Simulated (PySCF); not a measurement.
**Energy and gradient calculation, with input and output: SiH₂**

- system: SiH₂, SMILES [SiH2]
- method: M06-2X/aug-cc-pVDZ, RKS (PySCF 2.14.0)

The geometry comes from this level: PBE0-D4/def2-TZVP. Figures and captions count atoms from 1; the log counts them from 0 in places.

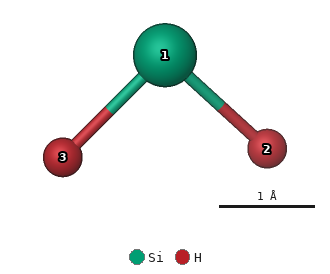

*The structure (ball-and-stick view, seen at a tilt; atoms are numbered from 1 in the order of the input).*

Bond lengths as drawn: H–Si 1.53 Å.

**The input (run.py)**
```python
# [SiH2]
from pyscf import gto, dft

system = gto.M(
    atom='''
Si    -0.928233     0.885526    -0.403646
H      1.587937     1.093396     0.987382
H     -0.659703    -1.978921    -0.583736
''',
    verbose=3,
    basis='aug-cc-pvdz',
    spin=0,
    charge=0,
    max_memory=1860,
    unit='bohr',
)

mf = dft.RKS(system)
mf.xc = 'm06-2x'
mf.grids.level = 5
mf.conv_tol = 1e-10
mf.kernel()
if not mf.converged:
    mf = mf.newton().run(mf.mo_coeff, mf.mo_occ)

e_tot = mf.e_tot
print(f'total energy: {e_tot:.8f} hartree')
grad = mf.nuc_grad_method().kernel()
dip = mf.dip_moment()
pop, q = mf.mulliken_pop()
```

Run on 1 thread of Intel Xeon @ 2.70GHz, 189 GiB of memory available, shared host.

Command:
```bash
OMP_NUM_THREADS=1 python run.py
```

**Output**
```
converged SCF energy = -290.579432035562
total energy: -290.57943204 hartree
--------------- RKS gradients ---------------
         x                y                z
0 Si     0.0007631249    -0.0007215113     0.0003348521
1 H    -0.0009299105    -0.0003839681    -0.0005433276
2 H     0.0001650853     0.0011020141     0.0002157546
----------------------------------------------
Dipole moment(X, Y, Z, Debye):  0.06241, -0.05947,  0.02715
 ** Mulliken pop  **
pop of  0 Si 1s           2.00003
pop of  0 Si 2s           2.02838
pop of  0 Si 3s           0.97639
pop of  0 Si 4s           0.86068
pop of  0 Si 5s           0.02336
pop of  0 Si 2px          2.00320
pop of  0 Si 2py          2.00341
pop of  0 Si 2pz          2.00289
pop of  0 Si 3px          0.45552
pop of  0 Si 3py          0.55846
pop of  0 Si 3pz          0.12997
pop of  0 Si 4px          0.40229
pop of  0 Si 4py          0.48324
pop of  0 Si 4pz          0.11159
pop of  0 Si 5px          0.00787
pop of  0 Si 5py          0.00554
pop of  0 Si 5pz          0.00106
pop of  0 Si 3dxy         0.00320
pop of  0 Si 3dyz         0.00019
pop of  0 Si 3dz^2        0.01302
pop of  0 Si 3dxz         0.02657
pop of  0 Si 3dx2-y2      0.06119
pop of  0 Si 4dxy         0.00166
pop of  0 Si 4dyz        -0.00005
pop of  0 Si 4dz^2        0.00630
pop of  0 Si 4dxz         0.01214
pop of  0 Si 4dx2-y2      0.02602
pop of  1 H 1s            0.72013
pop of  1 H 2s            0.17402
pop of  1 H 3s            0.00515
pop of  1 H 2px           0.00658
pop of  1 H 2py           0.00129
pop of  1 H 2pz           0.00194
pop of  1 H 3px          -0.00677
pop of  1 H 3py          -0.00255
pop of  1 H 3pz          -0.00184
pop of  2 H 1s            0.72012
pop of  2 H 2s            0.17405
pop of  2 H 3s            0.00515
pop of  2 H 2px           0.00120
pop of  2 H 2py           0.00831
pop of  2 H 2pz           0.00030
pop of  2 H 3px          -0.00254
pop of  2 H 3py          -0.00807
pop of  2 H 3pz          -0.00055
 ** Mulliken atomic charges  **
charge of    0Si =     -0.20411
charge of    1H =      0.10207
charge of    2H =      0.10205
```

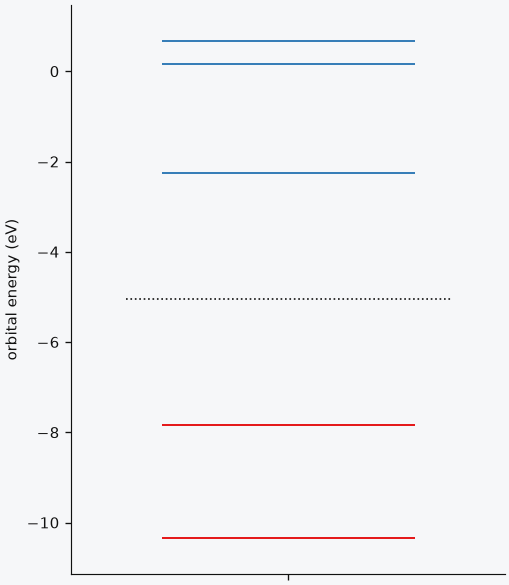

*Orbital energies near the frontier; the dotted line parts filled from empty levels, and levels within 0.02 eV of each other stand side by side.*

Highest filled −7.84 eV, lowest empty −2.24 eV, 5.60 eV apart.

**Results in brief**

```csv
quantity,value
outcome,converged
total energy,−290.579432 hartree
basis functions,45
largest force,0.059 eV/Å
HOMO,−7.84 eV
LUMO,−2.24 eV
dipole moment,0.09 D
wall time,6.9 s
peak memory,0.47 GiB
```
